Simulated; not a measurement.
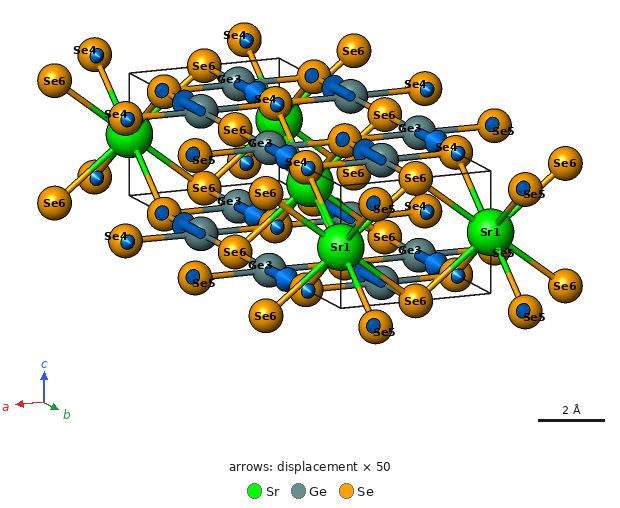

This is a relaxation of solid SrGe$_{2}$Se$_{3}$ (built on the SrCu2O3-65 type type). The starting structure is drawn; blue arrows show the displacements (the part carried along by the change of the cell is left out), magnified 50 times.

Style: ball-and-stick. Shown: the conventional cell (2 times the calculation's cell), from a free direction. Lengths and directions refer to the drawn axes.

Method: DFT, r2SCAN+rVV10, plane waves, PAW. (plane-wave cutoff 500 eV; k-point mesh 6 × 6 × 6; occupations fermi dirac; smearing width 0.03 eV; no spin polarisation; cell and atoms relaxed; force threshold 0.01 eV/Å; at most 120 steps)

Question: What happened in the run?

Answer: After 3 accepted moves (4 points after the start) the energy has fallen by 6.4 meV per atom. The largest force component goes from 0.14 to 0.0074 eV/Å. The pressure goes from 1.36 to 0.01 GPa. The SCF was repeated once at an unchanged geometry on a basis and grid sized afresh for the cell, which shifted the energy by 0.1 meV per atom at most. The largest moves relative to the cell, 0.040 Å, are those of Ge atoms. Largest moves by element: Ge 0.040 Å, Se 0.009 Å. Sr stays in place. The volume changes by +1.6 %, with a 4.987 → 5.084 Å (+1.9 %), b 16.282 → 16.134 Å (−0.9 %), c 3.848 → 3.870 Å (+0.6 %). Among the contacts that change: Ge–Se 2.835 → 2.778 Å, Ge–Se 2.494 → 2.542 Å, Se–Sr 3.150 → 3.195 Å, Se–Sr 3.298 → 3.278 Å. Among the angles between lasting bonds that change: Ge–Se–Ge 177.6° → 179.9°, Se–Ge–Se 177.6° → 179.9°. The space group stays Cmmm (No. 65). Cost: 110 s on 2 threads of Intel(R) Xeon(R) Platinum 8488C (Sapphire Rapids), with other jobs on the host, peak memory 1.6 GiB.
